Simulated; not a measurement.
```sh
dft run in.yaml --threads 8 --pin off --events-out ev --progress --plain --max-ram 19148MiB
```

```yaml
crystal:
  periodic: [false, false, false]
  atoms:
    - {symbol: Si, position_ang: [-1.326731, 1.375113, 0.237407]}
    - {symbol: H, position_ang: [-1.526697, 0.004954, 0.726547]}
    - {symbol: Cl, position_ang: [-1.081990, 1.350537, -1.777788]}
    - {symbol: Cl, position_ang: [-2.950611, 2.501196, 0.703947]}
    - {symbol: Cl, position_ang: [0.321048, 2.176269, 1.111236]}
    - {symbol: H, position_ang: [0.346926, -1.968186, -0.337882]}
    - {symbol: C, position_ang: [1.312155, -1.480895, -0.199890]}
    - {symbol: H, position_ang: [1.429305, -0.689252, -0.939500]}
    - {symbol: H, position_ang: [2.107538, -2.215024, -0.325729]}
    - {symbol: H, position_ang: [1.369058, -1.054812, 0.801553]}
basis:
  gaussian: {orbitals: def2-TZVPP}
hamiltonian: {xc: pbe, dispersion: d4}
```

The geometry was computed by an optimisation with PBE0-D4/def2-TZVP. No frequency run is at hand to confirm it as a minimum.

Work out the structure from the coordinates.

It has 10 atoms: 1 carbon, 5 hydrogen, 3 chlorine and 1 silicon (CH5Cl3Si). Judged by distances it falls into 2 fragments: Cl3HSi, CH4. Coordination: 1 Si tetrahedral; 1 C tetrahedral.

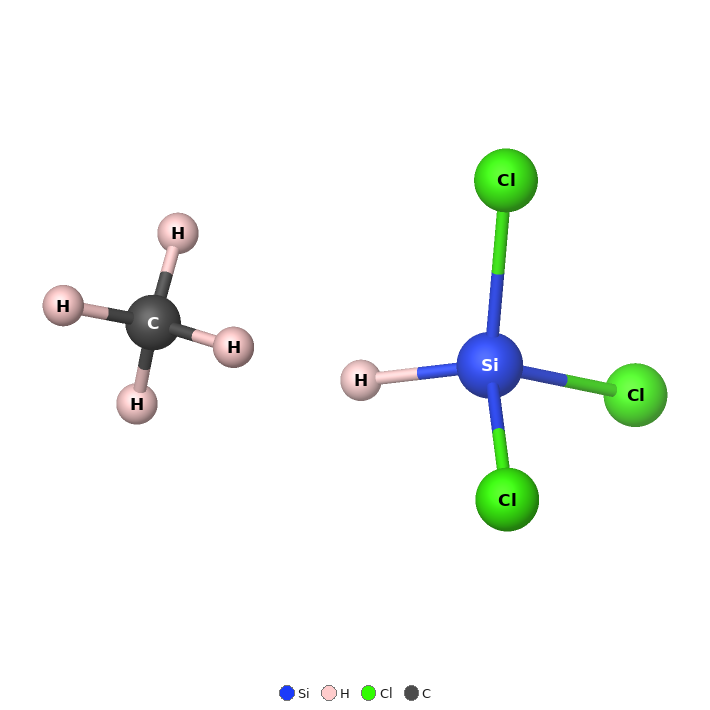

Run time: the PBE-D4/def2-TZVPP run behind this (10 atoms in its input) took 3.9 s (wall time) on 8 threads of Intel Xeon at 2.5 GHz. The host was shared, and the program was a development build.
